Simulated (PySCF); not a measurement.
# C$_{4}$H$_{9}$FGe: what the fields show

Input file:

```
{"job": {"kind": "uv", "xc": "PBE0", "basis": "def2-SVPD", "nstates": 6, "ntriplets": 2}, "charge": 0, "multiplicity": 1}
C      1.947421     0.296071    -0.049743
C      0.516628     0.080440    -0.497018
Ge    -1.032366     1.252452     0.010298
C     -1.687543    -0.628869     0.008707
C     -0.234016    -1.061039     0.199414
F      0.032467    -0.974763     1.558796
H      2.557620    -0.575649    -0.286795
H      2.373425     1.163213    -0.550371
H      1.986825     0.460683     1.024648
H      0.482183    -0.106985    -1.573431
H     -0.956900     1.888460     1.369017
H     -1.616785     2.254611    -0.962802
H     -2.060016    -0.949795    -0.961265
H     -2.343895    -1.009375     0.785886
H      0.030537    -2.081466    -0.097253
```

Command:

```sh
OMP_NUM_THREADS=1 python probes_run.py task.json out
```

Geometry: GFN2-xTB.

All numbers below come from PBE0/def2-SVPD, SCF density, gas phase (PySCF 2.14.0).

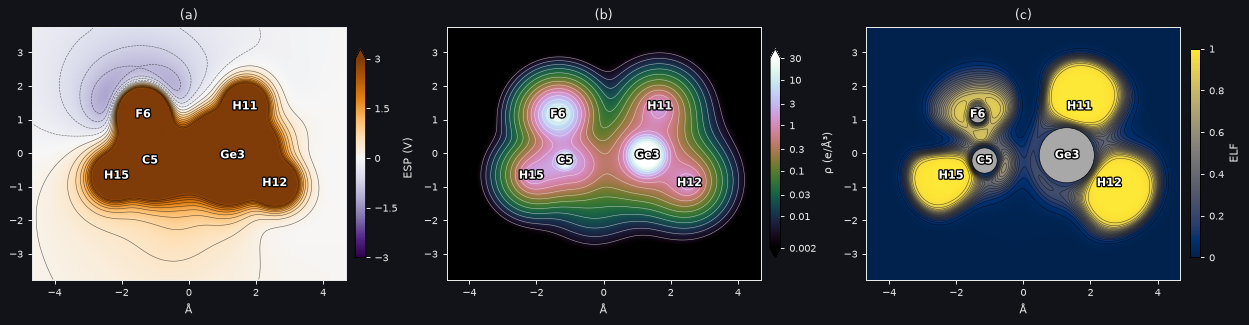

Figure 1. (a) molecular electrostatic potential; (b) electron density; (c) ELF on the plane of atoms F6, C5 and H15. Grey discs cover the atomic cores in the ELF map.

> What do the fields say about this system?

- The section cuts through Ge, C, F and H sites.
- C–F (1.39 Å): ρ at the midpoint is about 2 e/Å³, with its minimum of 1.5 e/Å³ about 0.5 Å from C; the ELF peaks at about 0.85 between the atoms, as expected for a polar covalent bond.
- C–H (1.10 Å): ρ is about 2 e/Å³ halfway; the ELF climbs to about 1 towards the hydrogen, as it does in any bond to H (an ordinary covalent bond to hydrogen).
- Ge–H (1.50 Å): ρ at the midpoint is about 1.1 e/Å³; the ELF climbs to about 1 towards the hydrogen.
- The ELF also peaks beside F6, away from the bonds: lone-pair regions.
- In this plane, outside the dense part of the molecule, the potential is most negative (−1.2 V) near F6.

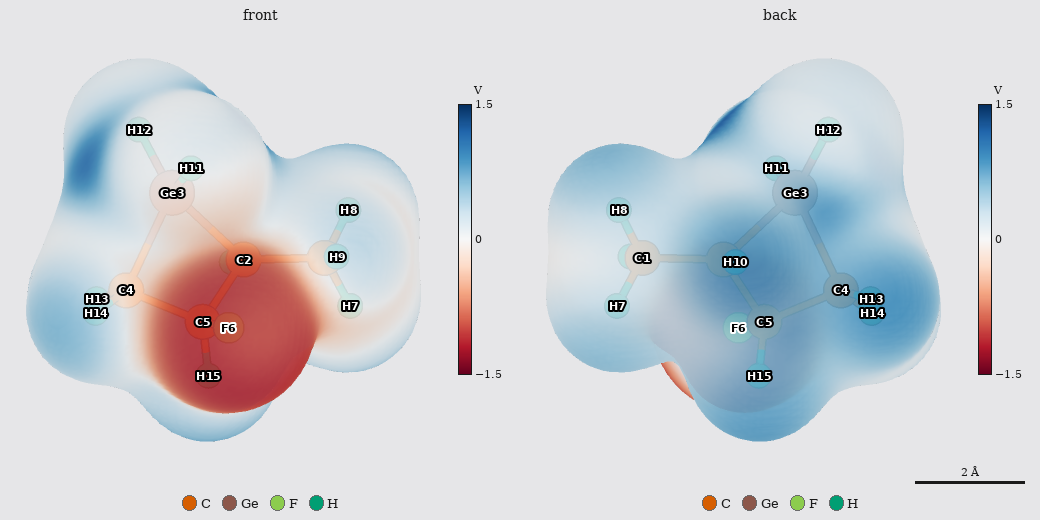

Figure 2. The molecular electrostatic potential painted on the density surface at 0.002 e/bohr³, seen from the front and from behind; red is negative and blue positive.

> Describe the electrostatic potential map.

The most negative region (about −1.1 V, or −25 kcal/mol for a unit charge) lies over F6, the most positive (about +1.1 V, or +25 kcal/mol for a unit charge) over Ge3.

> What dipole moment does the calculation give?

Its dipole moment is 1.75 D.

The TDDFT PBE0/def2-SVPD run behind this (15 atoms in its input) needed 68 s of wall time on one thread of Arm Neoverse N1, with a peak memory of 0.86 GiB. The host was shared with other jobs.
